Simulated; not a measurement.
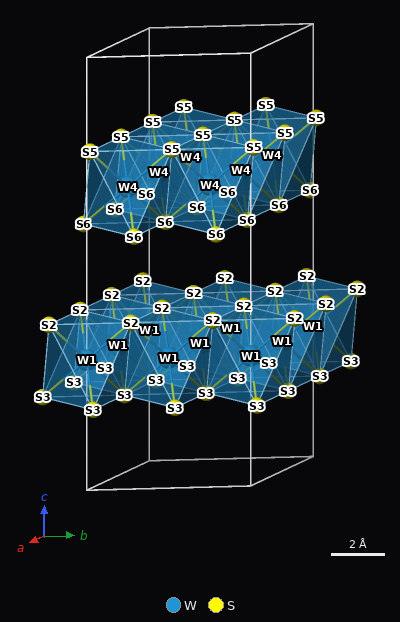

The structure (polyhedral view of the 2 × 2 repeat of the cell, with the vacuum cut short, seen slightly off an axis; polyhedra are completed across the faces of the cell; atoms are numbered from 1 in the order of the input). An atom can appear more than once, as a periodic image.

# What a change does: single-point calculation on WS₂

System: WS₂ (slab, 6 atoms in the cell).
Method of run A: DFT PBE+D3(BJ), scalar-relativistic, plane waves, PAW, PAW set soft_1, no spin polarisation.

Text and figures count atoms from 1; the logs count them from 0 in places.

**The input, run A**
```yaml
crystal:
  lattice:
    - [3.1686762431, 0.0, 0.0]
    - [-1.5843381216, 2.7441541229, 0.0]
    - [0.0, 0.0, 23.8714677022]
  atoms:
    - { symbol: W, position: [0.0, 0.0, 0.2552363768] }
    - { symbol: S, position: [0.3333333333, 0.6666666667, 0.3219631883] }
    - { symbol: S, position: [0.6666666667, 0.3333333333, 0.1885095653] }
    - { symbol: W, position: [0.0, 0.5, 0.5369841912] }
    - { symbol: S, position: [0.3333333333, 1.1666666667, 0.6037110027] }
    - { symbol: S, position: [0.6666666667, 0.8333333333, 0.4702573797] }
basis:
  ecutwfc: 420
kpoints:
  mp_grid: { grid: [12, 12, 1] }
hamiltonian:
  xc: pbe
  pseudopotentials: { kind: paw, paw: { folder: soft_1 } }
  dispersion: d3bj
scf:
  occupations: { method: gaussian, width: 0.1 }
output:
  forces: true
  eigenvalues: true
efield:
  axis: 3
  dipole_correction: true
  ramp_width: 0.04
```

Launched with:
```bash
dft run input.yaml --threads 4 --pin off --max-ram 12288MiB --backend cpu --events-out ev --progress --plain --runs-dir out
```

Hardware: 4 threads of Arm Neoverse N1, 98 GiB of memory available, shared host.

**Output, shortened to warnings, some set-up lines, iterations and results (run A)**
```
Basis set: ecut = 420 eV, 4027 PW (Γ), exchange–correlation on 48×48×320 points (8 copies of the dense FFT grid, shifted against one another)
Symmetry: 2 space group operations
k-points: 43 of 144 (time reversal used)
Initial density: superposition of atomic densities (neutral atoms: chi_scale 0, normalization atom)
[...]
SCF iter   1: F=—  HF=-24386.181185 eV  |F-HF|=—  |Δ(HF+E_count)|=         —  Δρ=3.40e-2  dr2=2.89e0  ethr=3.10e-3  p=-0.000 e·Å  D=-1.64e-8 V/Å  ΔV_dip=0.00 eV  …
SCF iter   2: F=—  HF=-24385.565383 eV  |F-HF|=—  |Δ(HF+E_count)|=   6.16e-1  Δρ=1.58e-2  dr2=1.06e0  ethr=3.10e-3  p=-0.000 e·Å  D=-2.97e-4 V/Å  ΔV_dip=0.01 eV  …
SCF iter   3: F=—  HF=-24385.356017 eV  |F-HF|=—  |Δ(HF+E_count)|=   2.09e-1  Δρ=4.66e-3  dr2=5.74e-2  ethr=2.04e-3  p=0.000 e·Å  D=6.04e-6 V/Å  ΔV_dip=-0.00 eV  …
SCF iter   4: F=—  HF=-24385.339760 eV  |F-HF|=—  |Δ(HF+E_count)|=   1.63e-2  Δρ=1.10e-3  dr2=3.45e-3  ethr=1.10e-4  p=-0.000 e·Å  D=-1.36e-4 V/Å  ΔV_dip=0.00 eV  …
SCF iter   5: F=—  HF=-24385.339300 eV  |F-HF|=—  |Δ(HF+E_count)|=   4.60e-4  Δρ=1.76e-4  dr2=5.27e-5  ethr=6.63e-6  p=0.000 e·Å  D=5.48e-5 V/Å  ΔV_dip=-0.00 eV  …
SCF iter   6: F=—  HF=-24385.339155 eV  |F-HF|=—  |Δ(HF+E_count)|=   1.45e-4  Δρ=2.95e-5  dr2=1.73e-6  ethr=1.01e-7  p=-0.000 e·Å  D=-1.86e-5 V/Å  ΔV_dip=0.00 eV  …
SCF iter   7: F=—  HF=-24385.339155 eV  |F-HF|=—  |Δ(HF+E_count)|=   7.35e-7  Δρ=8.89e-6  dr2=2.09e-7  ethr=1.92e-10  p=0.000 e·Å  D=4.80e-6 V/Å  ΔV_dip=-0.00 eV  …
SCF iter   8: F=-24385.339155 eV  HF=-24385.339155 eV  |F-HF|=8.31e-9  |Δ(HF+E_count)|=   1.04e-7  Δρ=3.13e-6  dr2=2.56e-8  ethr=1.92e-10  p=-0.000 e·Å  D=-1.73e-6 V/Å  …
SCF 1 converged in 8 iterations: F = -24385.339155 eV  dr2 = 2.56e-8
SCF converged after 8 iterations
Free energy (F): -24385.339155 eV
Harris-Foulkes:  -24385.339155 eV  (|F-HF|=8.31e-9)
Internal energy: -24385.322208 eV  (E = F + TS)
E sigma→0 (E₀):  -24385.330682 eV
Entropy (-TS):   -0.016947 eV (-2.825 meV/atom)
Fermi energy:    3.741165 eV
Dipole field:    D = 0.000020 V/Å  (p = 0.000022 e·Å, saw-weighted, corrected)
Work function:   Φ+ = 4.8775 eV   Φ− = 4.8780 eV
Levels:          The Fermi level and band energies are counted from a zero that moves with the ramp; work functions are not
--- Per-component energies (eV) ---
  E_band       = -797.660886
  E_kinetic    = 1267.176711
  E_local      = -29862.539031  (includes V_loc(G=0)·N_el)
  E_nonlocal   = 87.898242
  E_hartree    = 14432.766829
  E_xc         = -890.626679
  E_vxc        = -793.162074  (∫ρ·V_xc dr)
  E_paw        = -19589.413141  (= ΣΔE_a)
  E_vpaw       = -362.568107  (= ΣTr[D̂ρ^β])
  E_aug_tail   = 0.000310  (compensation charges beyond the density's cutoff)
  E_efield     = 0.000000  (sawtooth field / dipole correction)
  E_vefield    = 0.000000  (∫n·V_field dr)
  E_ewald      = 10171.495612
  E_disp       = -2.081060  (pairwise vdW)
  E_smearing   = -0.016947  (= −TS)
  E_closure    = -0.000000  (closes the sum)
  Σ components = -24385.339155   (vs F -24385.339155, Δ=0.00e0)
--- Forces (eV/Å), atoms counted from 1 ---
  atom   1  W     -0.01527987    -0.00882183     0.04215887
  atom   2  S     -0.00982033    -0.00566977     0.10165944
  atom   3  S      0.00568479     0.00328212    -0.02147242
  atom   4  W      0.01528007     0.00882195    -0.04215858
  atom   5  S     -0.00568475    -0.00328209     0.02144739
  atom   6  S      0.00982013     0.00566965    -0.10168091
  max |Σ_I F_I| component: 4.62e-5 eV/Å
```

The input of run B differs as follows (lines with − go, lines with + come):
```diff
-basis:
-  ecutwfc: 420
+  convergence: { dr2_threshold: 0.0001 }
+  mixing: { preconditioner: kerker_dos }
```

How does run B compare with run A?

The energy doesn't change within 0.01 meV per atom. The SCF takes 18 iterations against 8. On the same kind of shared host run B took about 1.7 times as long.

**Output, shortened to warnings, some set-up lines, iterations and results (run B)**
```
Warning: scf.convergence.dr2_threshold = 1e-4 eV is looser than this run's default, which is 1e-7 eV or tighter. The error in the forces grows as the threshold's square root, so leave the key out unless less accurate forces are enough
Basis set: ecut = 420 eV, 4027 PW (Γ), exchange–correlation on 48×48×320 points (8 copies of the dense FFT grid, shifted against one another)
Symmetry: 2 space group operations
k-points: 43 of 144 (time reversal used)
Initial density: superposition of atomic densities (neutral atoms: chi_scale 0, normalization atom)
[...]
SCF iter   1: F=—  HF=-24386.181133 eV  |F-HF|=—  |Δ(HF+E_count)|=         —  Δρ=3.40e-2  dr2=2.89e0  ethr=3.10e-3  p=-0.000 e·Å  D=-1.64e-8 V/Å  ΔV_dip=0.00 eV  …
SCF iter   2: F=—  HF=-24385.528144 eV  |F-HF|=—  |Δ(HF+E_count)|=   6.53e-1  Δρ=1.44e-2  dr2=9.23e-1  ethr=3.10e-3  p=0.000 e·Å  D=2.21e-7 V/Å  ΔV_dip=-0.00 eV  …
SCF iter   3: F=—  HF=-24385.408092 eV  |F-HF|=—  |Δ(HF+E_count)|=   1.20e-1  Δρ=8.93e-3  dr2=3.27e-1  ethr=1.78e-3  p=0.000 e·Å  D=4.28e-7 V/Å  ΔV_dip=-0.00 eV  …
SCF iter   4: F=—  HF=-24385.350082 eV  |F-HF|=—  |Δ(HF+E_count)|=   5.80e-2  Δρ=2.74e-3  dr2=4.32e-2  ethr=6.29e-4  p=0.000 e·Å  D=1.27e-6 V/Å  ΔV_dip=-0.00 eV  …
SCF iter   5: F=—  HF=-24385.352814 eV  |F-HF|=—  |Δ(HF+E_count)|=   2.73e-3  Δρ=2.52e-3  dr2=6.22e-2  ethr=8.31e-5  p=-0.000 e·Å  D=-3.79e-6 V/Å  ΔV_dip=0.00 eV  …
[... 9 lines ...]
SCF iter  15: F=—  HF=-24385.338576 eV  |F-HF|=—  |Δ(HF+E_count)|=   8.08e-4  Δρ=9.52e-5  dr2=4.23e-5  ethr=6.19e-7  p=-0.000 e·Å  D=-1.71e-6 V/Å  ΔV_dip=0.00 eV  …
SCF iter  16: F=—  HF=-24385.338853 eV  |F-HF|=—  |Δ(HF+E_count)|=   2.77e-4  Δρ=7.30e-5  dr2=1.46e-5  ethr=8.13e-8  p=0.000 e·Å  D=1.78e-5 V/Å  ΔV_dip=-0.00 eV  …
SCF iter  17: F=—  HF=-24385.339055 eV  |F-HF|=—  |Δ(HF+E_count)|=   2.02e-4  Δρ=2.74e-5  dr2=7.14e-6  ethr=2.81e-8  p=0.000 e·Å  D=3.76e-5 V/Å  ΔV_dip=-0.00 eV  …
SCF iter  18: F=-24385.339152 eV  HF=-24385.339100 eV  |F-HF|=5.25e-5  |Δ(HF+E_count)|=   4.46e-5  Δρ=2.01e-5  dr2=4.29e-6  ethr=1.37e-8  p=0.000 e·Å  D=4.34e-5 V/Å  …
SCF 1 converged in 18 iterations: F = -24385.339152 eV  dr2 = 4.29e-6
SCF converged after 18 iterations
Stability not checked: this state was not tested for a lower state beside it, because the mixer in use, unlike msr1, does not test its closes by its own steps (another_mixer; see scf.mixing.algorithm and scf.lower_state_search)
Free energy (F): -24385.339152 eV
Harris-Foulkes:  -24385.339100 eV  (|F-HF|=5.25e-5)
Internal energy: -24385.322208 eV  (E = F + TS)
E sigma→0 (E₀):  -24385.330680 eV
Entropy (-TS):   -0.016945 eV (-2.824 meV/atom)
Fermi energy:    3.739922 eV
Dipole field:    D = -0.000550 V/Å  (p = -0.000631 e·Å, saw-weighted, corrected)
Work function:   Φ+ = 4.8809 eV   Φ− = 4.8678 eV
Levels:          The Fermi level and band energies are counted from a zero that moves with the ramp; work functions are not
--- Per-component energies (eV) ---
  E_band       = -797.724986
  E_kinetic    = 1267.181205
  E_local      = -29862.748120  (includes V_loc(G=0)·N_el)
  E_nonlocal   = 87.899519
  E_hartree    = 14432.972123
  E_xc         = -890.627696
  E_vxc        = -793.163311  (∫ρ·V_xc dr)
  E_paw        = -19589.414100  (= ΣΔE_a)
  E_vpaw       = -362.568898  (= ΣTr[D̂ρ^β])
  E_aug_tail   = 0.000310  (compensation charges beyond the density's cutoff)
  E_efield     = 0.000000  (sawtooth field / dipole correction)
  E_vefield    = 0.000000  (∫n·V_field dr)
  E_ewald      = 10171.495612
  E_disp       = -2.081060  (pairwise vdW)
  E_smearing   = -0.016945  (= −TS)
  E_closure    = -0.000000  (closes the sum)
  Σ components = -24385.339152   (vs F -24385.339152, Δ=0.00e0)
--- Forces (eV/Å), atoms counted from 1 ---
  atom   1  W     -0.01527731    -0.00882036     0.04204647
  atom   2  S     -0.00983476    -0.00567810     0.10170283
  atom   3  S      0.00568976     0.00328498    -0.02122766
  atom   4  W      0.01527590     0.00881955    -0.04203811
  atom   5  S     -0.00568813    -0.00328404     0.02123909
  atom   6  S      0.00983453     0.00567797    -0.10167413
  max |Σ_I F_I| component: 4.85e-5 eV/Å
```

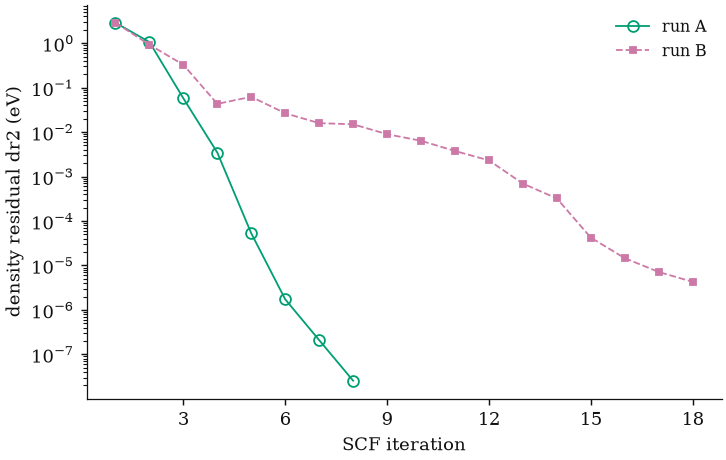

Convergence of the two runs: density residual dr2 against the SCF iteration. Run A takes 8 iterations in all, and run B takes 18.

**The two runs side by side**

```tsv
quantity	run A	run B
outcome	converged	converged
free energy per atom (eV)	−4064.2232	−4064.2232
energy per atom, smearing taken to zero (eV)	−4064.2218	−4064.2218
gap on the mesh (eV)	0.00	0.00
work function (eV)	4.88	–
largest force (eV/Å)	0.102	0.102
SCF iterations	8	18
irreducible k-points	43	43
plane waves at Γ	4027	4027
wall time (shared host)	11 s	19 s
```

For both runs: Spin–orbit coupling is left out, which matters for W. For run B: These settings are looser than, or depart from, a standard set-up, so the numbers are not reference values for this system. Warnings: the SCF threshold is loose for the printed forces.
